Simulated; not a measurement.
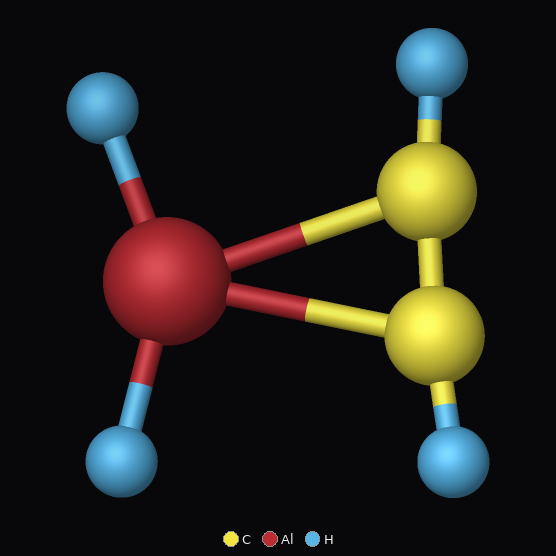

State: charge +1, singlet. The computed structure is the end point of a PBE0-D4/def2-TZVP optimisation. No frequency run is at hand to confirm it as a minimum. Method: RKS PBE0-D4/def2-TZVPP.

Question: Give the LUMO energy (Kohn–Sham orbital) at this level.

Answer: −6.83 eV.

Question: What is the dispersion correction?

Answer: −6.9 kJ/mol.

Question: Estimate the HOMO energy (Kohn–Sham orbital).

Answer: −14.66 eV.

Run time: the PBE0-D4/def2-TZVPP run behind this (7 atoms in its input) took 2.1 s (wall time) on 2 threads of Arm Neoverse V1. The host was shared, so the time is rough. The program was a development build.
